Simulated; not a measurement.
## Abstraction of F: GeH2(CH3)F + SnHF2 → GeH2(CH3) + SnHF3

Species: GeH2(CH3)F, singlet; SnHF2 `[F][SnH][F]`, doublet; GeH2(CH3), doublet; SnHF3 `[F][SnH]([F])[F]`, singlet. A radical takes F: the energy is the difference in strength between the Ge–F bond broken and the Sn–F bond made.

Shapes, held fixed at every level: PBE0-D4/def2-TZVP. Programs: an electronic-structure code. The zero-point and thermal change to 298 K, harmonic and unscaled (PBE0-D4/def2-TZVP), is -1.2 kJ/mol.

```json
{"level": "MP2/def2-TZVPP", "kind": "perturbation theory", "ΔH(298 K) (kJ/mol)": "+65.8", "less CCSD(T)/def2-TZVPP": "+0.5", "core time (sum over the molecules)": "–"}
{"level": "PBE-D4/def2-TZVPP", "kind": "GGA", "ΔH(298 K) (kJ/mol)": "+74.5", "less CCSD(T)/def2-TZVPP": "+9.2", "core time (sum over the molecules)": "15 s"}
{"level": "B3LYP-D4/def2-TZVPP", "kind": "global hybrid", "ΔH(298 K) (kJ/mol)": "+77.4", "less CCSD(T)/def2-TZVPP": "+12.1", "core time (sum over the molecules)": "23 s"}
{"level": "BHLYP-D4/def2-TZVPP", "kind": "global hybrid", "ΔH(298 K) (kJ/mol)": "+73.5", "less CCSD(T)/def2-TZVPP": "+8.2", "core time (sum over the molecules)": "21 s"}
{"level": "PBE0-D4/def2-TZVPP", "kind": "global hybrid", "ΔH(298 K) (kJ/mol)": "+70.1", "less CCSD(T)/def2-TZVPP": "+4.8", "core time (sum over the molecules)": "20 s"}
{"level": "CCSD(T)/def2-SVP", "kind": "coupled cluster or CI", "ΔH(298 K) (kJ/mol)": "+64.0", "less CCSD(T)/def2-TZVPP": "-1.3", "core time (sum over the molecules)": "28 s"}
{"level": "CCSD(T)/def2-TZVPP", "kind": "coupled cluster or CI", "ΔH(298 K) (kJ/mol)": "+65.3", "less CCSD(T)/def2-TZVPP": "0.0", "core time (sum over the molecules)": "5.5 min"}
```

The highest level, CCSD(T)/def2-TZVPP, gives ΔH(298 K) = +65.3 kJ/mol; the levels span +64.0 to +77.4. The column of differences is taken from that level and isn't an error. No measured value is set beside it here. Open shells run unrestricted. For atoms past krypton def2 sets carry core potentials with scalar relativity. Relativity is left out for Ge. Outer-core shells of Ge, Sn are correlated, in sets that cover them unevenly. Core time is wall time times threads, on shared x86 and Arm servers, and rough.

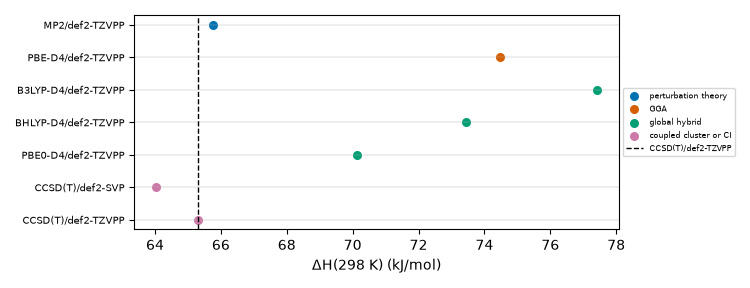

The values of the table, level by level.

Wall-clock times with 4 to 8 atoms in the input: PBE-D4/def2-TZVPP single point (4 runs), 1.2 to 2.4 s each on 2 threads; BHLYP-D4/def2-TZVPP single point (4 runs), 1.5 to 4.5 s each on 2 threads; PBE0-D4/def2-TZVPP single point (4 runs), 1.5 to 3.6 s each on 2 threads; B3LYP-D4/def2-TZVPP single point (4 runs), 1.8 to 4.1 s each on 2 threads; CCSD(T)/def2-SVP single point (4 runs), 2.3 to 5.5 s each on 2 threads; CCSD(T)/def2-TZVPP single point (4 runs), 4.1 to 68 s each on 2 threads, plus one NVIDIA H100 GPU for one of the runs; PBE0-D4/def2-TZVP vibrational analysis (4 runs), 41 to 66 s each on 2 threads. The processor wasn't recorded. Each time covers all that its run computed. Some GPUs were shared, and the program was a development build.
